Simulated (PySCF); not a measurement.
## Geometry relaxation, with input and output: CH5OPSi

System: CH5OPSi, SMILES O[C]P[SiH3].
Method: PBE0-D3(BJ)/def2-SVP geometry optimisation, gas phase (PySCF 2.14.0).

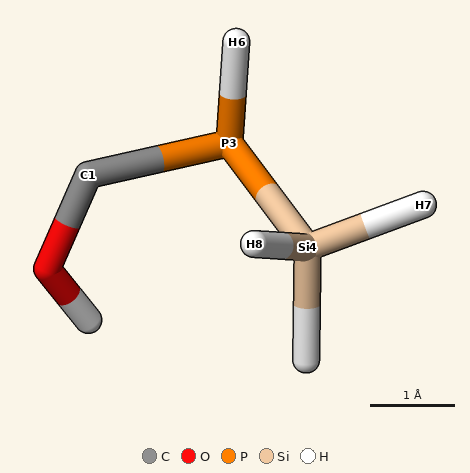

Figure 1. The input geometry (stick view, seen at a tilt; atoms are numbered from 1 in the order of the input). Bond lengths as drawn: C–O 1.28 Å, C–P 1.83 Å, H–O 0.98 Å, H–P 1.40 Å, H–Si 1.45 to 1.47 Å and P–Si 2.25 Å.

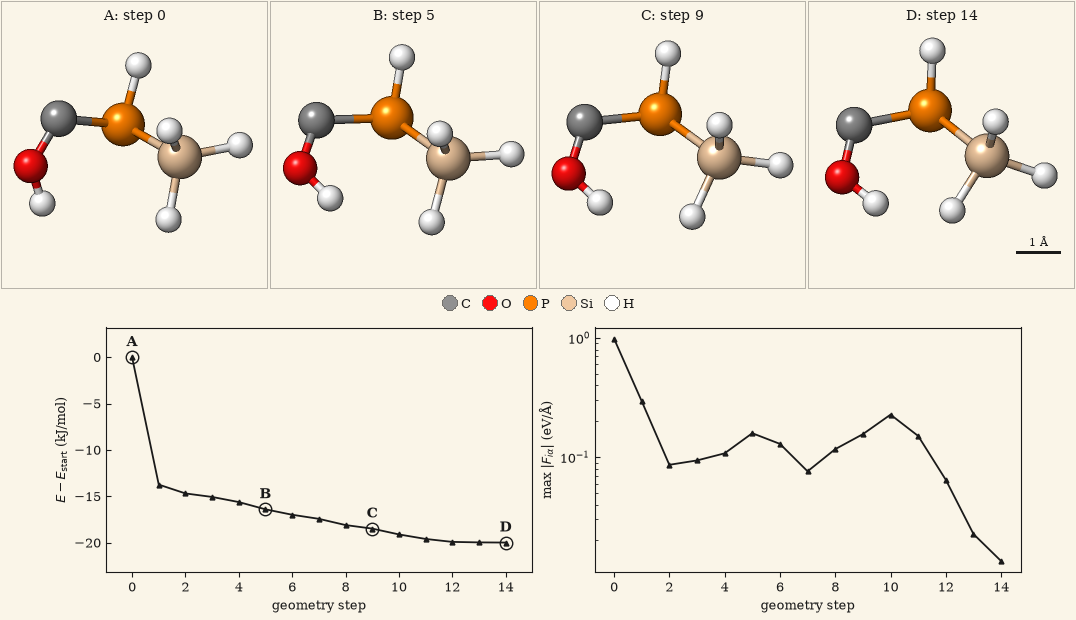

Figure 2. Frames of the relaxation (ball-and-stick view, seen at a tilt) above the curves, on which the letters mark them (steps are counted from 0).

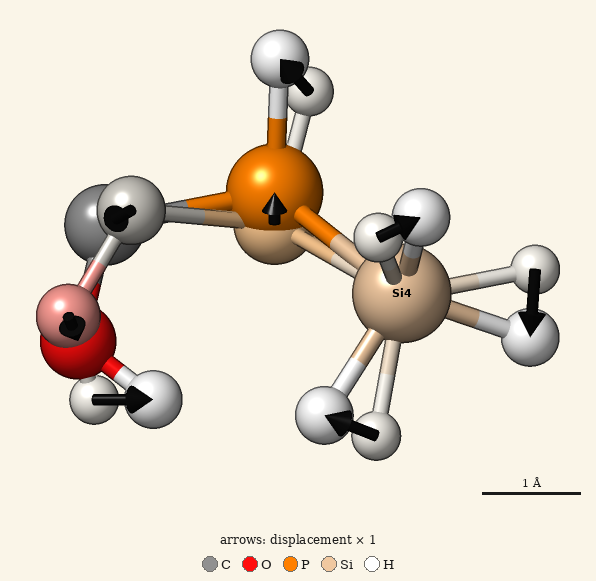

Figure 3. Start (faint) and end (solid) with the displacements as black arrows, at true length (ball-and-stick view, seen at a tilt). The two geometries are laid on each other by the best rigid fit. H7 moves most after the best rigid fit: 0.70 Å. Largest moves by element: H 0.70 Å, C 0.58 Å, O 0.40 Å, P 0.34 Å, Si 0.05 Å. Distances before and after: Si4–H9 1.451 → 1.508 Å, Si4–H8 1.447 → 1.491 Å, P3–H6 1.397 → 1.416 Å, C1–O2 1.277 → 1.295 Å. Among the angles that change: C1–P3–Si4 91.9° → 106.1°, P3–Si4–H7 103.1° → 113.1°, Si4–P3–H6 95.8° → 103.3°. After 14 geometry steps the energy has fallen by 20.0 kJ/mol. Largest force component: 0.99 eV/Å at the start, 0.013 eV/Å at the end. (Atoms are counted from 1 in the order of the input.)

The input and output of the run follow.

**Input file**
```
{"job": {"xc": "PBE0", "basis": "def2-SVP", "d3": "d3bj", "grid": 2, "kind": "geom", "shake": 0.01}, "charge": 0, "multiplicity": 1}
C      0.929472    -1.233803     0.751807
O      1.165826    -1.911892    -0.304460
P     -0.770318    -0.573031     0.937834
Si    -0.323317     1.169013    -0.421134
H      0.461361    -2.093389    -0.966852
H     -0.489458     0.100528     2.129527
H     -1.373810     2.141679    -0.072418
H      0.998781     1.747128    -0.314163
H     -0.554288     0.630620    -1.748691
```

The first line tells a small driver script what to run in PySCF; the rest is the geometry in Å.

Command:
```bash
OMP_NUM_THREADS=1 python <driver script> task.json out
```

**Output**
```
step   0  E = -746.40134657  max force = 0.019218
step   1  E = -746.40657742  max force = 0.005739
step   2  E = -746.40693978  max force = 0.001677
step   3  E = -746.40708386  max force = 0.001823
step   4  E = -746.40729372  max force = 0.002092
step   5  E = -746.40759188  max force = 0.003087
step   6  E = -746.40781476  max force = 0.002513
step   7  E = -746.40798200  max force = 0.001477
step   8  E = -746.40823777  max force = 0.002270
step   9  E = -746.40838283  max force = 0.003032
step  10  E = -746.40862203  max force = 0.004422
step  11  E = -746.40880744  max force = 0.002927
step  12  E = -746.40892869  max force = 0.001253
step  13  E = -746.40894932  max force = 0.000439
step  14  E = -746.40895608  max force = 0.000260
optimisation converged
```

**Trajectory as extended XYZ (Å, eV, eV/Å), 15 frames, from step=0 to step=14**
```
9
Properties=species:S:1:pos:R:3:forces:R:3 step=0 energy=-20310.61517
C     0.9295   -1.2338    0.7518    0.2833   0.2688   0.9883
O     1.1658   -1.9119   -0.3045    0.5419  -0.6726  -0.9320
P    -0.7703   -0.5730    0.9378   -0.3188  -0.3212  -0.4218
Si   -0.3233    1.1690   -0.4211   -0.8096  -0.2958   0.5483
H     0.4614   -2.0934   -0.9668   -0.3566   0.2146   0.0848
H    -0.4895    0.1005    2.1295    0.0577   0.3290   0.4922
H    -1.3738    2.1417   -0.0724   -0.1698   0.3674  -0.0253
H     0.9988    1.7471   -0.3142    0.8154   0.2933   0.1130
H    -0.5543    0.6306   -1.7487   -0.0433  -0.1837  -0.8475
9
Properties=species:S:1:pos:R:3:forces:R:3 step=1 energy=-20310.75751
C     1.0974   -1.3378    0.8206   -0.0769  -0.1079  -0.1311
O     1.2834   -1.9189   -0.3311   -0.0644   0.0950   0.0193
P    -0.6252   -0.6547    0.9882    0.0386   0.0834   0.2951
Si   -0.4074    1.0855   -0.4451    0.0959  -0.0248   0.0384
H     0.5182   -1.9069   -0.9488    0.1031  -0.0376  -0.0158
H    -0.3702    0.0949    2.1780   -0.0825  -0.0392  -0.1456
H    -1.4539    2.1040   -0.1431   -0.0082  -0.0315   0.0035
H     0.9537    1.6828   -0.3261    0.0043   0.0769  -0.0425
H    -0.5884    0.5624   -1.8316   -0.0099  -0.0144  -0.0213
9
Properties=species:S:1:pos:R:3:forces:R:3 step=2 energy=-20310.76737
C     1.0718   -1.3649    0.8308   -0.0800  -0.0750  -0.0460
O     1.2740   -1.9011   -0.3395    0.0046   0.0735   0.0862
P    -0.6352   -0.6493    1.0186    0.0794   0.0200  -0.0195
Si   -0.3951    1.0694   -0.4395    0.0112  -0.0189   0.0245
H     0.5380   -1.8512   -0.9878   -0.0170   0.0051  -0.0044
H    -0.3783    0.1130    2.1911    0.0224  -0.0192  -0.0044
H    -1.4429    2.0885   -0.1478   -0.0148  -0.0009  -0.0108
H     0.9629    1.6824   -0.3475   -0.0110   0.0216  -0.0145
H    -0.5877    0.5245   -1.8175    0.0052  -0.0063  -0.0111
9
Properties=species:S:1:pos:R:3:forces:R:3 step=3 energy=-20310.77129
C     1.0457   -1.3999    0.8479   -0.0938  -0.0242   0.0246
O     1.2600   -1.8808   -0.3419    0.0628  -0.0241  -0.0059
P    -0.6393   -0.6464    1.0371    0.0846   0.0339  -0.0619
Si   -0.3860    1.0553   -0.4398   -0.0523   0.0140   0.0204
H     0.5444   -1.7751   -1.0061   -0.0214   0.0078  -0.0052
H    -0.3662    0.1116    2.2053    0.0257   0.0024   0.0440
H    -1.4379    2.0749   -0.1637   -0.0100   0.0029  -0.0218
H     0.9679    1.6808   -0.3669   -0.0081  -0.0078   0.0074
H    -0.5812    0.4911   -1.8110    0.0124  -0.0048  -0.0015
9
Properties=species:S:1:pos:R:3:forces:R:3 step=4 energy=-20310.77700
C     1.0013   -1.4635    0.8672   -0.0732   0.0169   0.0809
O     1.2437   -1.8847   -0.3382    0.0488  -0.0772  -0.0671
P    -0.6388   -0.6314    1.0565    0.0907   0.0391  -0.0905
Si   -0.3817    1.0526   -0.4402   -0.1076   0.0265   0.0035
H     0.5693   -1.6985   -1.0277   -0.0086   0.0203   0.0088
H    -0.3340    0.1107    2.2258    0.0302   0.0010   0.0511
H    -1.4455    2.0679   -0.1925   -0.0001   0.0013  -0.0258
H     0.9640    1.6972   -0.3877    0.0025  -0.0240   0.0316
H    -0.5709    0.4610   -1.8023    0.0174  -0.0039   0.0076
9
Properties=species:S:1:pos:R:3:forces:R:3 step=5 energy=-20310.78511
C     0.8196   -1.6717    0.9007   -0.0394   0.0521   0.0862
O     1.1758   -1.9555   -0.3136    0.0845  -0.0810  -0.1588
P    -0.6241   -0.5717    1.0969    0.0556   0.0154  -0.0427
Si   -0.3856    1.0719   -0.4447   -0.1352   0.0675  -0.0681
H     0.7153   -1.4894   -1.0458   -0.0458  -0.0218   0.0544
H    -0.1920    0.0918    2.2703    0.0048   0.0090   0.0555
H    -1.4856    2.0662   -0.2791    0.0163  -0.0041  -0.0196
H     0.9360    1.7660   -0.4452    0.0260  -0.0267   0.0668
H    -0.5519    0.4038   -1.7787    0.0334  -0.0105   0.0263
9
Properties=species:S:1:pos:R:3:forces:R:3 step=6 energy=-20310.79118
C     0.8889   -1.6121    0.8901    0.0007   0.0760   0.0995
O     1.1952   -1.9516   -0.3250   -0.0371  -0.0981  -0.1292
P    -0.6115   -0.5814    1.0844    0.0299   0.0225  -0.0170
Si   -0.3877    1.0795   -0.4420   -0.0696   0.0058  -0.0383
H     0.6342   -1.5923   -1.0469    0.0381   0.0259   0.0200
H    -0.2196    0.1033    2.2622    0.0109  -0.0065   0.0159
H    -1.4991    2.0599   -0.2757    0.0063  -0.0031  -0.0155
H     0.9294    1.7817   -0.4018    0.0038  -0.0162   0.0491
H    -0.5222    0.4244   -1.7843    0.0171  -0.0063   0.0156
9
Properties=species:S:1:pos:R:3:forces:R:3 step=7 energy=-20310.79573
C     0.8832   -1.6231    0.8852    0.0023   0.0253   0.0597
O     1.1728   -1.9787   -0.3305   -0.0300  -0.0247  -0.0760
P    -0.5949   -0.5684    1.0902    0.0063   0.0271   0.0167
Si   -0.3913    1.0890   -0.4417   -0.0172  -0.0076  -0.0141
H     0.6238   -1.5962   -1.0489    0.0231   0.0008   0.0005
H    -0.1902    0.1094    2.2683    0.0105  -0.0090  -0.0075
H    -1.5238    2.0492   -0.3064    0.0007  -0.0034  -0.0162
H     0.9129    1.8133   -0.3766   -0.0070  -0.0011   0.0308
H    -0.4849    0.4169   -1.7787    0.0112  -0.0074   0.0061
9
Properties=species:S:1:pos:R:3:forces:R:3 step=8 energy=-20310.80269
C     0.8286   -1.6850    0.8750    0.0666  -0.0251  -0.1167
O     1.0891   -2.0535   -0.3464   -0.0221   0.0214   0.0802
P    -0.5385   -0.5189    1.1174   -0.1160   0.0227   0.1101
Si   -0.3983    1.1187   -0.4379    0.1132  -0.0318   0.0168
H     0.5980   -1.5938   -1.0594   -0.0092   0.0118  -0.0226
H    -0.0673    0.1251    2.2888    0.0069  -0.0118  -0.0318
H    -1.6019    1.9968   -0.4239   -0.0160  -0.0098  -0.0128
H     0.8455    1.9337   -0.3055   -0.0224   0.0300  -0.0080
H    -0.3476    0.3883   -1.7471   -0.0008  -0.0076  -0.0152
9
Properties=species:S:1:pos:R:3:forces:R:3 step=9 energy=-20310.80663
C     0.8319   -1.6815    0.8602    0.0457  -0.1065  -0.1534
O     1.0431   -2.0666   -0.3669    0.0319   0.0878   0.1559
P    -0.5171   -0.5045    1.1367   -0.1346   0.0278   0.0839
Si   -0.3932    1.1182   -0.4332    0.1117  -0.0131   0.0530
H     0.5485   -1.5910   -1.0670   -0.0453   0.0017  -0.0385
H    -0.0264    0.1386    2.2998    0.0298  -0.0077  -0.0335
H    -1.6278    1.9503   -0.4842   -0.0171  -0.0133  -0.0197
H     0.8120    1.9810   -0.2588   -0.0199   0.0332  -0.0269
H    -0.2635    0.3669   -1.7255   -0.0022  -0.0099  -0.0209
9
Properties=species:S:1:pos:R:3:forces:R:3 step=10 energy=-20310.81314
C     0.7971   -1.7047    0.8351    0.0570  -0.1570  -0.1861
O     0.9410   -2.0816   -0.4040    0.0631   0.1114   0.2274
P    -0.4776   -0.4698    1.1823   -0.1836   0.0297   0.0481
Si   -0.3783    1.1170   -0.4217    0.0945   0.0199   0.0745
H     0.4630   -1.5519   -1.0777   -0.0589   0.0030  -0.0503
H     0.0827    0.1532    2.3226    0.0564  -0.0018  -0.0301
H    -1.6667    1.8368   -0.6240   -0.0158  -0.0227  -0.0148
H     0.7294    2.0882   -0.1874   -0.0073   0.0214  -0.0401
H    -0.0831    0.3241   -1.6642   -0.0053  -0.0039  -0.0285
9
Properties=species:S:1:pos:R:3:forces:R:3 step=11 energy=-20310.81819
C     0.7923   -1.6978    0.8223    0.0417  -0.1229  -0.1036
O     0.9175   -2.0469   -0.4237    0.0484   0.0554   0.1505
P    -0.4897   -0.4692    1.2060   -0.1357   0.0286  -0.0276
Si   -0.3619    1.1003   -0.4128   -0.0002   0.0495   0.0613
H     0.4201   -1.5103   -1.0811   -0.0243  -0.0011  -0.0222
H     0.1002    0.1526    2.3314    0.0674   0.0026  -0.0123
H    -1.6588    1.7892   -0.6651   -0.0038  -0.0136  -0.0136
H     0.7188    2.1006   -0.1766    0.0070  -0.0002  -0.0238
H    -0.0308    0.2930   -1.6396   -0.0006   0.0018  -0.0088
9
Properties=species:S:1:pos:R:3:forces:R:3 step=12 energy=-20310.82149
C     0.7535   -1.7228    0.8282    0.0369  -0.0230   0.0053
O     0.9139   -2.0434   -0.4171   -0.0002   0.0060   0.0045
P    -0.5070   -0.4638    1.2138   -0.0644   0.0131  -0.0402
Si   -0.3582    1.1033   -0.4076   -0.0346   0.0275   0.0144
H     0.4472   -1.4842   -1.0804   -0.0027  -0.0037   0.0079
H     0.1250    0.1404    2.3260    0.0367   0.0048   0.0056
H    -1.6556    1.7867   -0.6735    0.0020  -0.0055  -0.0027
H     0.7232    2.1085   -0.1958    0.0115  -0.0170   0.0032
H    -0.0345    0.2866   -1.6325    0.0147  -0.0022   0.0020
9
Properties=species:S:1:pos:R:3:forces:R:3 step=13 energy=-20310.82205
C     0.7565   -1.7195    0.8274    0.0132   0.0015   0.0174
O     0.9154   -2.0397   -0.4173   -0.0085  -0.0093  -0.0226
P    -0.5133   -0.4644    1.2136   -0.0216   0.0063  -0.0004
Si   -0.3594    1.1038   -0.4055   -0.0222   0.0036  -0.0075
H     0.4390   -1.4872   -1.0796    0.0116   0.0003   0.0078
H     0.1302    0.1409    2.3198    0.0118   0.0021  -0.0013
H    -1.6563    1.7845   -0.6796    0.0026   0.0007  -0.0008
H     0.7228    2.1069   -0.1898    0.0062  -0.0084   0.0076
H    -0.0273    0.2861   -1.6280    0.0069   0.0032  -0.0003
9
Properties=species:S:1:pos:R:3:forces:R:3 step=14 energy=-20310.82223
C     0.7512   -1.7220    0.8276   -0.0029   0.0049   0.0061
O     0.9102   -2.0411   -0.4173    0.0020  -0.0049  -0.0086
P    -0.5157   -0.4622    1.2157   -0.0004  -0.0024   0.0134
Si   -0.3615    1.1040   -0.4050   -0.0023  -0.0055  -0.0094
H     0.4399   -1.4832   -1.0791    0.0009   0.0010   0.0013
H     0.1401    0.1424    2.3157   -0.0016   0.0012  -0.0047
H    -1.6578    1.7817   -0.6886    0.0016   0.0014   0.0003
H     0.7198    2.1068   -0.1838    0.0013  -0.0007   0.0046
H    -0.0188    0.2850   -1.6242    0.0015   0.0050  -0.0031
```

**Summary**

| quantity | value |
| --- | --- |
| outcome | converged |
| total energy | −746.408956 hartree |
| dipole moment | 3.11 D |
| point group | C1 |
| hardware | 1 CPU thread, shared host |
| wall time | 84 s |
| peak memory | 0.47 GiB |

Hardware used: one thread of Arm Neoverse N1. The machine was shared with other jobs.
